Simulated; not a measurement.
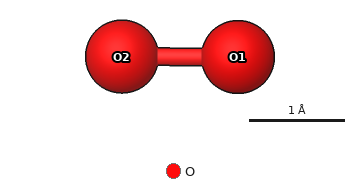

The input geometry (ball-and-stick view of the molecule without its box, seen on its broad side; atoms are numbered from 1 in the order of the input). Bond lengths as drawn: O–O 1.22 Å.

# Single-point calculation, with input and output: O

System: O (molecule in a box, 2 atoms in the cell).
Method: DFT, revPBE, plane waves (420 eV) with PAW, scalar-relativistic, spin-polarised.

Figures and captions count atoms from 1; the log counts them from 0 in places.

The input
```yaml
crystal:
  lattice:
    - [12.0, 0.0, 0.0]
    - [0.0, 12.3, 0.0]
    - [0.0, 0.0, 12.6]
  atoms:
    - { symbol: O, position: [0.5, 0.5, 0.4514667749], spin: 0.561 }
    - { symbol: O, position: [0.5, 0.5, 0.5485332251], spin: 0.561 }
hamiltonian:
  xc: revpbe
  pseudopotentials:
    kind: paw
    paw:
      O: "pseudopotentials/O.paw"
basis:
  ecutwfc: 420
  fft_grid_basis: typed
kpoints:
  mp_grid: { grid: [1, 1, 1], shift: [0, 0, 0] }
magnetization:
  spin_polarized: true
scf:
  occupations: { method: fermi_dirac, width: 0.01 }
```

Hardware: 4 threads of an Arm (aarch64) CPU, shared host.

What the program printed
```
Engine: dft, aarch64-unknown-linux-gnu
Pseudopotentials: kind: paw
Pseudopotential: O, paw, valence charge 6, recommended cutoff 420 eV (normal), [file]
Functional definition: revPBE
  parameter kappa = 1.245
  parameter beta = 0.06672455060314922
  exchange = pbe_x(kappa = kappa, mu = beta*pi^2/3)
  correlation = pbe_c(beta = beta)
Crystal: 2 atoms, lattice volume = 1859.760 Å³
Basis set: ecut = 420 eV, 36331 PW (Γ)
Bands: 11, of which v1, the nominal top of the filled ones, is band 6 counted from 1 (5 counted from 0)
Symmetry: 8 space group operations
Space group: Pmmm (ITA 47), of the structure as read, at distance tolerance 1.2e-4 Å
Magnetic group: BNS 47.249 (UNI 347), of the structure as read, at distance tolerance 1.2e-4 Å
k-points: 1
Non-local potential: O, projectors of the file, l = 0: 2, l = 1: 2, l = 2: 1
PAW form: soft (Blöchl's): semilocal exchange-correlation on the pseudo side does not see the compensation charge
PAW frozen core: O, regenerated for the run's functional, and the local potential with it (the file was generated under x = pbe(κ = 0.804, μ = 0.2195149727645171), c = pbe(β = 0.06672455060314922))
PAW one-centre angular grid: O, 110 points (default); XC on 64 Gauss nodes
Initial density: superposition of atomic densities (neutral atoms: chi_scale 0, normalization atom)
Starting moments: Σ|m| = 1.122 μB on 2 of 2 sites
Initial wavefunctions: pseudopotential atomic-orbital guess
Functional: x = revpbe(κ = 1.245, μ = 0.2195149727645171), c = pbe(β = 0.06672455060314922)
SCF iter   1: F=—  HF=-1132.548965 eV  |F-HF|=—  |Δ(HF+E_count)|=         —  Δρ=1.09e-2 (↑1.09e-2 ↓6.29e-3)  dr2=5.76e-1  dr2_m=9.97e-1  M=2.000 μB ∫|m|=2.012 μB  β_m=1.00  ethr=3.10e-3  ⟨swp⟩=7.5  Hψ=181  notcnv=0
preconditioner: auto → Resta (q_TF=auto, 1.177 Å⁻¹)  ε∞=1.1  [insulator: Δε(μ)=0.883 eV  Ē_g=10.666 eV  σ=0.010 eV  W_gap=1.00  n_scr=56 (ndim 8)  ℏωp=2.4 eV  f_vac=0.952  D(μ)=0.00/eV (n_scr^D=0)  ε∞_Penn≈1.1  vacuum switching on, ρ_ref=8.3e-3 e/Å³]
spin=Collinear: Resta preconditioning applied to the charge; magnetization (m = ρ↑ − ρ↓) channel mixes plain (no charge-response kernel on spin).
SCF iter   2: F=—  HF=-1132.696365 eV  |F-HF|=—  |Δ(HF+E_count)|=   1.47e-1  Δρ=3.39e-3 (↑3.39e-3 ↓2.37e-3)  dr2=1.78e-1  dr2_m=1.95e-2  M=2.000 μB ∫|m|=2.040 μB  β_m=1.00  ethr=3.10e-3  ⟨swp⟩=2.0  Hψ=50  notcnv=0
SCF iter   3: F=—  HF=-1132.748704 eV  |F-HF|=—  |Δ(HF+E_count)|=   5.23e-2  Δρ=7.38e-4 (↑7.38e-4 ↓6.81e-4)  dr2=5.69e-3  dr2_m=8.13e-4  M=2.000 μB ∫|m|=2.048 μB  β_m=1.00  ethr=1.48e-3  ⟨swp⟩=2.0  Hψ=35  notcnv=0  defer=1
SCF iter   4: F=—  HF=-1132.816834 eV  |F-HF|=—  |Δ(HF+E_count)|=   6.81e-2  Δρ=1.98e-4 (↑1.98e-4 ↓1.67e-4)  dr2=4.98e-4  dr2_m=1.03e-4  M=2.000 μB ∫|m|=2.050 μB  β_m=1.00  ethr=4.74e-5  ⟨swp⟩=3.5  Hψ=62  notcnv=0  defer=1
SCF iter   5: F=—  HF=-1132.853191 eV  |F-HF|=—  |Δ(HF+E_count)|=   3.64e-2  Δρ=8.90e-5 (↑8.90e-5 ↓4.71e-5)  dr2=1.00e-4  dr2_m=2.99e-5  M=2.000 μB ∫|m|=2.051 μB  β_m=0.30  ethr=4.15e-6  ⟨swp⟩=3.0  Hψ=47  notcnv=0  defer=1
Mixer restart at iter 5: flushing history
spin-set hold released at iteration 5 (site moments contracting): the magnetisation degrees of freedom join the quasi-Newton model from the next iteration; the mixer history was flushed
SCF iter   6: F=—  HF=-1132.872510 eV  |F-HF|=—  |Δ(HF+E_count)|=   1.93e-2  Δρ=7.85e-5 (↑7.85e-5 ↓4.14e-5)  dr2=3.91e-5  dr2_m=4.03e-5  M=2.000 μB ∫|m|=2.052 μB  β_m=0.65  ethr=8.35e-7  ⟨swp⟩=2.0  Hψ=42  notcnv=0  defer=1
SCF iter   7: F=—  HF=-1132.892210 eV  |F-HF|=—  |Δ(HF+E_count)|=   1.97e-2  Δρ=3.23e-5 (↑3.12e-5 ↓3.23e-5)  dr2=3.75e-7  dr2_m=1.70e-5  M=2.000 μB ∫|m|=2.053 μB  β_m=0.82  ethr=3.26e-7  ⟨swp⟩=3.5  Hψ=62  notcnv=0  defer=1
SCF iter   8: F=—  HF=-1132.892221 eV  |F-HF|=—  |Δ(HF+E_count)|=   1.10e-5  Δρ=9.07e-6 (↑9.07e-6 ↓7.75e-6)  dr2=2.58e-8  dr2_m=1.20e-6  M=2.000 μB ∫|m|=2.054 μB  β_m=0.91  ethr=8.33e-10  ⟨swp⟩=3.0  Hψ=54  notcnv=0
SCF iter   9: F=-1132.892222 eV  HF=-1132.892222 eV  |F-HF|=2.47e-8  |Δ(HF+E_count)|=   8.69e-7  Δρ=1.00e-6 (↑6.43e-7 ↓1.00e-6)  dr2=3.01e-8  dr2_m=9.03e-10  M=2.000 μB ∫|m|=2.054 μB  ethr=2.15e-10  ⟨swp⟩=3.0  Hψ=50  notcnv=0
SCF 1 converged in 9 iterations: F = -1132.892222 eV  dr2 = 3.01e-8
  greatest PAW one-centre occupation: 0.887 electrons in one spin orbital (limit 2), on the O atom at site 1 (counted from 0), in its partial waves of l = 0
iteration 9: the least curvature of the free energy that was read at this close is 0.719 (0.864 in the run's own bands): not negative
SCF converged after 9 iterations
Magnetization: 2.0000 μB (7.0000 up, 5.0000 down)
Absolute magnetization: 2.0545 μB (∫|ρ↑−ρ↓|, with the PAW one-centre terms)
Spin contamination: 0.0050 ħ² per cell (⟨S²⟩ above its minimum at these occupations)
Per-site moments (μB) at R_I (Å): [(0.5614712801817464, 0.5045028749145004), (0.5614712801817464, 0.5045028749145004)]
Free energy (F): -1132.892222 eV
Harris-Foulkes:  -1132.892222 eV  (|F-HF|=2.47e-8)
Internal energy: -1132.892222 eV  (E = F + TS)
E sigma→0 (E₀):  -1132.892222 eV
Fermi energy:    -5.602214 eV
--- Per-component energies (eV) ---
  E_band       = -191.677826
  E_kinetic    = 341.341687
  E_local      = -2213.235235  (includes V_loc(G=0)·N_el)
  E_nonlocal   = 96.512572
  E_hartree    = 917.784660
  E_xc         = -144.083002
  E_vxc        = -182.725711  (∫ρ·V_xc dr)
  E_paw        = -316.768459  (= ΣΔE_a)
  E_vpaw       = -69.152219  (= ΣTr[D̂ρ^β])
  E_aug_tail   = 0.004656  (compensation charges beyond the density's cutoff)
  E_ewald      = 185.581845
  E_core_change = -0.030947  (= ΣΔE_core)
  E_smearing   = -0.000000  (= −TS)
  E_closure    = 0.000000  (closes the sum)
  Σ components = -1132.892222   (vs F -1132.892222, Δ=0.00e0)
--- Band table (eV) ---
  k-point 0 ↑: bands = ["-32.5058", "-20.5962", "-13.3501", "-13.2387", "-13.2385", "-6.7748", "-6.7746", "-0.3139", "0.4827", "0.6046", "0.7005"]
  k-point 0 ↓: bands = ["-31.2992", "-18.7759", "-12.4145", "-11.3549", "-11.3547", "-4.4298", "-4.4297", "-0.2064", "0.6641", "0.6795", "0.8018"]
```

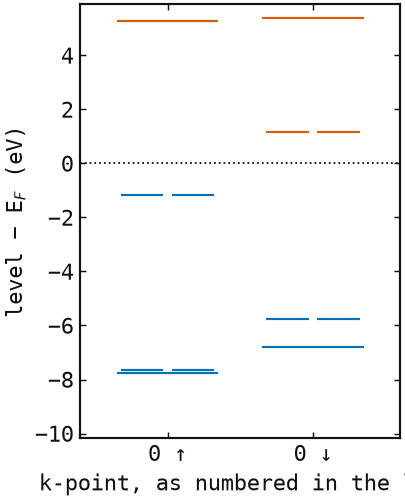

Kohn–Sham levels near the Fermi level (dotted) at the few k-points that the log prints; levels within 0.02 eV of each other stand side by side. Among these points the highest filled and lowest empty levels are 2.34 eV apart, which is the gap on the mesh.

Results in brief

- outcome: converged
- electrons treated: 12
- free energy: −1132.8922 eV
- Fermi energy: −5.602 eV
- gap on the k-point mesh: 2.34 eV
- net moment of the cell: 2.00 μB
- integrated absolute moment: 2.05 μB
- wall time: 12 s (CPU time 45 s)
- peak memory: 1 GiB

Remarks

The program warns: the state was not tested for a lower one.
